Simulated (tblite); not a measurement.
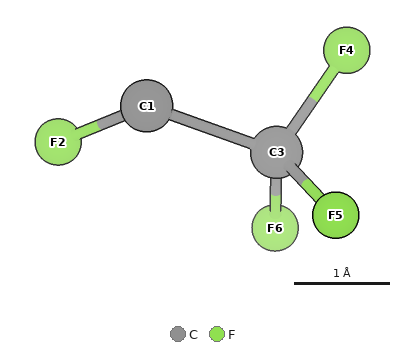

The structure (ball-and-stick view, seen at a tilt; atoms are numbered from 1 in the order of the input). Bond lengths as drawn: C–C 1.54 Å and C–F 1.29 to 1.34 Å.

## Frequency calculation, with input and output: C$_{2}$F$_{4}$

C$_{2}$F$_{4}$, SMILES F[C]C(F)(F)F, computed with GFN2-xTB harmonic vibrations, gas phase (tblite 0.8.0).

## Input file
```
{"job": {"kind": "ir", "xc": "GFN2-xTB", "basis": "xTB"}, "charge": 0, "multiplicity": 1}
C      0.541186     0.369255     0.239669
F      1.617834     0.350671    -0.462966
C      0.041047    -1.061024     0.490536
F      0.104645    -1.298834     1.807292
F     -1.237734    -1.158687     0.117650
F      0.715327    -2.038446    -0.126053
```

The first line tells a small driver script what to run in tblite; the rest is the geometry in Å.

Machine: 1 CPU thread, shared host.

Launched with:
```bash
OMP_NUM_THREADS=1 python <driver script> task.json out
```

## Output
```
mode    cm-1     km/mol
  1      24.2      0.13
  2     194.7      3.17
  3     297.2      7.37
  4     379.5      8.72
  5     461.0     21.50
  6     482.2     16.04
  7     619.2     37.37
  8     811.7     14.18
  9    1040.2    282.81
 10    1083.5    314.29
 11    1114.0    136.31
 12    1341.7    131.58
ZPE 46.948  H(298)-E 64.795  G(298)-E -31.668 kJ/mol  S 323.54 J/(mol K)
```

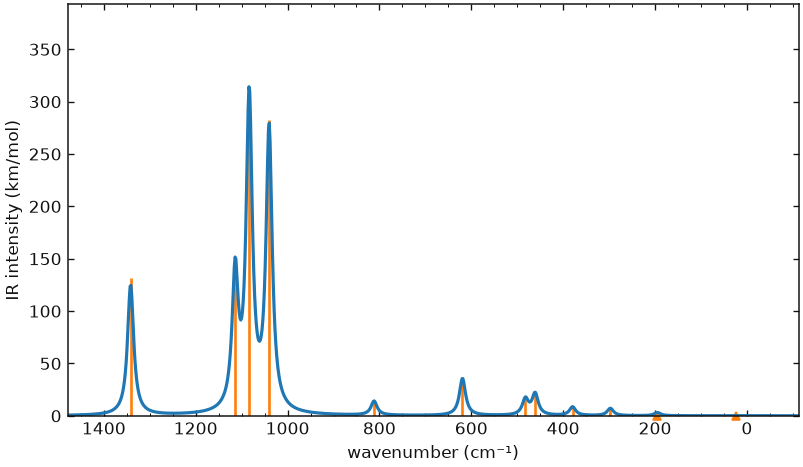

Harmonic infrared spectrum, unscaled: sticks (degenerate modes added up, dark ones marked on the axis) with a Lorentzian envelope of 16 cm⁻¹ full width, scaled to the tallest stick. 12 modes from 24 to 1342 cm⁻¹, none imaginary. The strongest line is at 1084 cm⁻¹ (314 km/mol). All modes, in cm⁻¹ (km/mol): 24 (0.1), 195 (3.2), 297 (7.4), 380 (8.7), 461 (22), 482 (16.0), 619 (37), 812 (14.2), 1040 (283), 1084 (314), 1114 (136), 1342 (132).

## Key numbers

```tsv
quantity	value
outcome	converged
total energy	−627.6093 eV
zero-point energy	11.2210 kcal/mol
peak memory	0.7 GiB
```

The GFN2-xTB harmonic vibrations run behind this (6 atoms in its input) took 0.12 s of wall time on one thread of Arm Neoverse V1. The machine was shared with other jobs, which can slow a run.
